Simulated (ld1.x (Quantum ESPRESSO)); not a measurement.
**A TM potential for La, from input to tests**

Task: generate the file, and judge it by its errors in other configurations, its logarithmic derivatives, its ghosts and its cutoff.

The numbers are computed with ld1.x (Quantum ESPRESSO) 7.5 (PBE, scalar-relativistic, spin-unpolarised reference atom).

## Step 1: Settings

Typed settings, in words:

- element: lanthanum (La, Z = 57)
- type: norm-conserving Troullier–Martins (Kleinman–Bylander form)
- frozen core: [Xe]
- valence charge: 3
- reference configuration: 4f0 5d1 6s2 6p0
- partial waves: 6p (bound, empty): rc 3.40 bohr; 5d (bound): rc 2.55 bohr; 4f (bound, empty): rc 1.60 bohr; 6s (bound): rc 4.20 bohr
- local potential: the s channel
- core correction: a·sin(br)/r model core inside 1.00 bohr

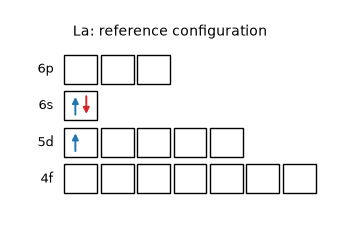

The outer shells as boxes. The arrows follow Hund's rule for the drawing; the calculation itself is spin-unpolarised.

The nodes and maxima of the atom's own shells, from an earlier all-electron run, set the scale for the radii.

All-electron outer shells of the reference configuration (PBE, scalar-relativistic, ld1.x):

```
shell  level (eV)  outermost node (bohr)  outermost maximum (bohr)
   5s      -38.92                   0.77                      1.41
   5p      -22.40                   0.83                      1.58
   4f       -4.35                      –                      0.75
   6s       -3.68                   1.86                      3.84
   5d       -3.09                   0.95                      2.21
   6p       -1.35                   2.21                      4.93
```

## Step 2: Generating the potential

The input, La.in:

```
 &input
   title='La', zed=57., rel=1, dft='PBE', iswitch=3,
   config='[Xe] 4f0 5d1 6s2 6p0',
   nld=4, rlderiv=4.55, eminld=-2.0, emaxld=5.0, deld=0.02
 /
 &inputp
   pseudotype=2, tm=.true., lloc=0,
   nlcc=.true., rcore=1.00,
   file_pseudopw='La.UPF', file_wfcaegen='ae.wfc', file_wfcncgen='nc.wfc', file_beta='beta', file_chi='chi'
 /
4
6P  2  1   0.00   0.00  3.40  3.40  0.0
5D  3  2   1.00   0.00  2.55  2.55  0.0
4F  4  3   0.00   0.00  1.60  1.60  0.0
6S  1  0   2.00   0.00  4.20  4.20  0.0
 &test
   configts(1)='4f0 5d1 6s2 6p0'
 /
```

The run is started by

```console
$ ld1.x < La.in > La.out
```

What the program wrote to La.out (without the banner and most projector matrices):

```text
     Program LD1 v.7.5
     --------------------------- All-electron run ----------------------------

     La
     scalar relativistic calculation

     atomic number is 57.00
     dft =PBE   lsd =0 sic =0 latt =0  beta=0.20 tr2=1.0E-14
     Exchange-correlation= PBE
                           (   1   4   3   4   0   0   0)
     mesh =1253 r(mesh) = 100.17801 a.u. xmin = -7.00 dx = 0.01250
     1 Ry =  13.60569312 eV, c = 137.03599908

     n l     nl                  e(Ry)          e(Ha)          e(eV)
     1 0     1S 1( 2.00)     -2848.2624     -1424.1312    -38752.5841
     2 0     2S 1( 2.00)      -453.4136      -226.7068     -6169.0067
     2 1     2P 1( 6.00)      -406.3601      -203.1801     -5528.8112
     3 0     3S 1( 2.00)       -96.9800       -48.4900     -1319.4804
     3 1     3P 1( 6.00)       -81.9569       -40.9784     -1115.0800
     4 0     4S 1( 2.00)       -19.5843        -9.7922      -266.4581
     4 1     4P 1( 6.00)       -14.6996        -7.3498      -199.9978
     3 2     3D 1(10.00)       -60.3798       -30.1899      -821.5086
     5 0     5S 1( 2.00)        -2.8608        -1.4304       -38.9238
     5 1     5P 1( 6.00)        -1.6464        -0.8232       -22.4001
     4 2     4D 1(10.00)        -7.6327        -3.8164      -103.8486
     4 3     4F 1( 0.00)        -0.3194        -0.1597        -4.3451
     5 2     5D 1( 1.00)        -0.2271        -0.1136        -3.0902
     6 0     6S 1( 2.00)        -0.2704        -0.1352        -3.6794
     6 1     6P 1( 0.00)        -0.0994        -0.0497        -1.3518

     final scf error:  7.1E-15 reached in  24 iterations

     Etot =  -16986.577802 Ry,   -8493.288901 Ha, -231114.164786 eV

     Ekin =   17968.644727 Ry,    8984.322364 Ha,  244475.865997 eV
     Encl =  -41108.807198 Ry,  -20554.403599 Ha, -559313.815392 eV
     Eh   =    6559.768131 Ry,    3279.884065 Ha,   89250.192146 eV
     Exc  =    -406.183462 Ry,    -203.091731 Ha,   -5526.407536 eV

     normalization and overlap integrals

     s(1S/1S) =  1.000000  <r> =   0.0251  <r2> =    0.0009  r(max) =   0.0161
     s(2S/2S) =  1.000000  <r> =   0.1074  <r2> =    0.0136  r(max) =   0.0914
     s(2P/2P) =  1.000000  <r> =   0.0942  <r2> =    0.0108  r(max) =   0.0729
     s(3S/3S) =  1.000000  <r> =   0.2852  <r2> =    0.0929  r(max) =   0.2610
     s(3P/3P) =  1.000000  <r> =   0.2832  <r2> =    0.0930  r(max) =   0.2546
     s(4S/4S) =  1.000000  <r> =   0.6542  <r2> =    0.4827  r(max) =   0.6108
     s(4P/4P) =  1.000000  <r> =   0.6931  <r2> =    0.5459  r(max) =   0.6341
     s(3D/3D) =  1.000000  <r> =   0.2600  <r2> =    0.0797  r(max) =   0.2111
     s(5S/5S) =  1.000000  <r> =   1.5570  <r2> =    2.7222  r(max) =   1.4112
     s(5P/5P) =  1.000000  <r> =   1.8039  <r2> =    3.6867  r(max) =   1.5792
     s(4D/4D) =  1.000000  <r> =   0.7675  <r2> =    0.6831  r(max) =   0.6750
     s(4F/4F) =  1.000000  <r> =   1.1808  <r2> =    1.8762  r(max) =   0.7460
     s(5D/5D) =  1.000000  <r> =   3.0007  <r2> =   10.8668  r(max) =   2.2132
     s(6S/6S) =  1.000000  <r> =   4.4227  <r2> =   22.1303  r(max) =   3.8361
     s(6P/6P) =  1.000000  <r> =   5.9851  <r2> =   41.0268  r(max) =   4.9256

     ------------------------ End of All-electron run ------------------------

     --------------------- Generating NC pseudopotential ---------------------

      Generating local pot.: lloc=0, matching radius rcloc =   4.2000

      Computing core charge for nlcc:

       r > 1.01 : true rho core
       r < 1.01 : rho core = a sin(br)/r    a=  23.69  b=   2.51

      Integrated core pseudo-charge :  19.91

      Wfc   6P  rcut= 3.428  Using Troullier-Martins method

      Wfc   5D  rcut= 2.539  Using Troullier-Martins method

      Wfc   4F  rcut= 1.619  Using Troullier-Martins method

     ------------------- End of pseudopotential generation -------------------

     [... the all-electron block is printed once more ...]


     Computing logarithmic derivative in   4.54132
     Computing logarithmic derivative in   4.54132
     Computing the partial wave expansion
       no projector for channel:   0
     R is outside the sphere for l=    1 j= 0.00
     R is outside the sphere for l=    2 j= 0.00
     R is outside the sphere for l=    3 j= 0.00

     ---------------------- Testing the pseudopotential ----------------------

     La
     scalar relativistic calculation

     atomic number is 57.00   valence charge is  3.00
     dft =PBE   lsd =0 sic =0 latt =0  beta=0.20 tr2=1.0E-14
     mesh =1253 r(mesh) = 100.17801 xmin = -7.00 dx = 0.01250

     n l     nl             e AE (Ry)        e PS (Ry)    De AE-PS (Ry)
     4 3     4F   1( 0.00)       -0.31936       -0.31936       -0.00001
     3 2     5D   1( 1.00)       -0.22713       -0.22713       -0.00000
     1 0     6S   1( 2.00)       -0.27043       -0.27043        0.00000
     2 1     6P   1( 0.00)       -0.09935       -0.09935       -0.00000

     eps = 5.5E-15  iter = 10

     Etot =  -16986.577802 Ry,   -8493.288901 Ha, -231114.164786 eV
     Etotps =   -34.895037 Ry,     -17.447519 Ha,    -474.771170 eV

     Ekin =       1.728866 Ry,       0.864433 Ha,      23.522422 eV
     Encl =      -3.606510 Ry,      -1.803255 Ha,     -49.069075 eV
     Ehrt =       2.045911 Ry,       1.022956 Ha,      27.836041 eV
     Ecxc =     -33.587519 Ry,     -16.793760 Ha,    -456.981481 eV
     (Ecc =     -32.236535 Ry,     -16.118268 Ha,    -438.600404 eV)
     Epseu=      -1.475785 Ry,      -0.737893 Ha,     -20.079078 eV

     ---------------------- End of pseudopotential test ----------------------
```

Wall time 1.7 s (1 thread of Neoverse-V1, shared host). This counts the later configuration tests of the new file too.

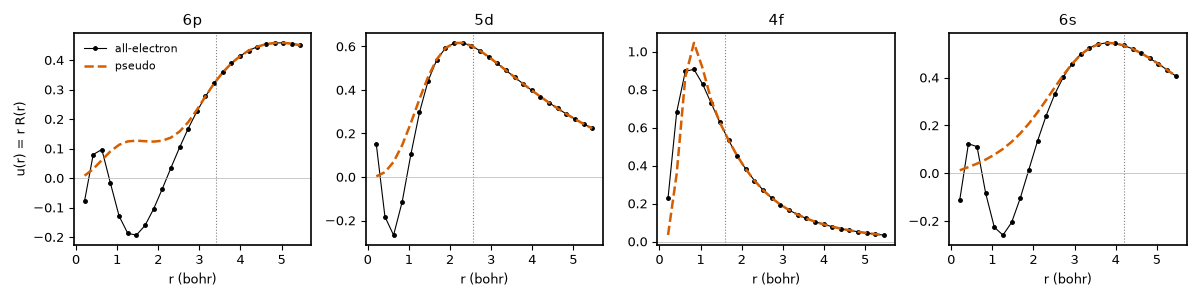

Bound waves of the atom and their pseudo partners (6p, 5d, 4f, 6s), with the matching radii dotted. The curves join 26 sampled radii, too few to resolve the innermost nodes.

[end of part 1 of 2]
